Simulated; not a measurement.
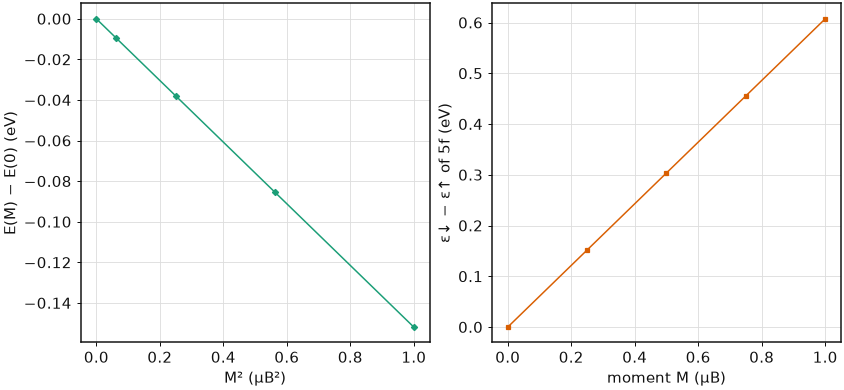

For No³⁺ in [Rn] 5f13, the spin moment of the 5f shell is fixed at a series of values. All numbers are computed, not measured: scalar-relativistic Kohn-Sham, BLYP, spin-polarised, spherical densities, point nucleus (the in-house radial solver). The plot shows the energy and the exchange splitting.

Describe both curves.

Answer. The energy falls with the moment, to −0.152 eV at M = 1 μB, the largest moment run; with one electron or hole in the shell the exact energy would hardly depend on M, so most of the fall is the functional's fractional-spin error. A fit E = −I M²/4 gives an exchange integral I of about 0.61 eV, and the exchange splitting grows nearly in proportion to M, to 0.607 eV (0.61 eV per μB).

Time and hardware: 5 timed runs behind this took 0.51 to 0.52 s of wall time each (median 0.51 s), on one thread (processor not recorded).
